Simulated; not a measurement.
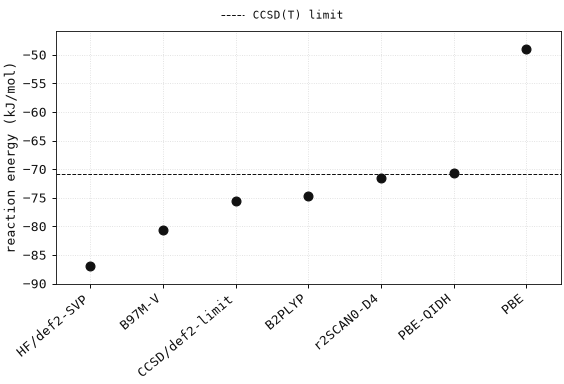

Electronic reaction energy of CH₅FSSiSn (F[SiH2][SnH]1[CH2][S]1) + BH₃O (BO) → BSiH₄OF (BO[SiH2]F) + CH₄SSn ([CH2]1[S][SnH2]1) (SMILES in brackets) at several levels (functionals in def2-TZVPP unless a basis is named), isolated molecules at PBE0-D4 triple-zeta geometries, minima by their frequencies, no zero-point or thermal terms. The line is frozen-core CCSD(T) at the basis limit (MP2 extrapolated from triple and quadruple zeta, plus CCSD(T) less MP2 in a smaller set). B2PLYP and PBE-QIDH hold a correlation term that converges slowly with the basis, so part of the distance to the limit is basis error. No dispersion term is added to B2PLYP, PBE-QIDH and PBE. The distance of HF/def2-SVP to the limit includes basis error. Core potentials past Kr. The limit lies 4.8 kJ/mol from CCSD(T)/def2-TZVPP, so the line itself is uncertain by a part of that.

What range do the values span, the line included?

From −87.0 kJ/mol (HF/def2-SVP) to −49.0 kJ/mol (PBE).

Which level comes closest to the line (CCSD(T) limit), and which misses most?

Closest PBE-QIDH (−70.7 kJ/mol), against −70.8 kJ/mol; farthest PBE (−49.0 kJ/mol).

Note: outer-core shells are correlated without core-valence functions, which makes the correlated values less sure; spin-orbit coupling is left out, and with Sn it can shift these values; one conformer of each flexible molecule.
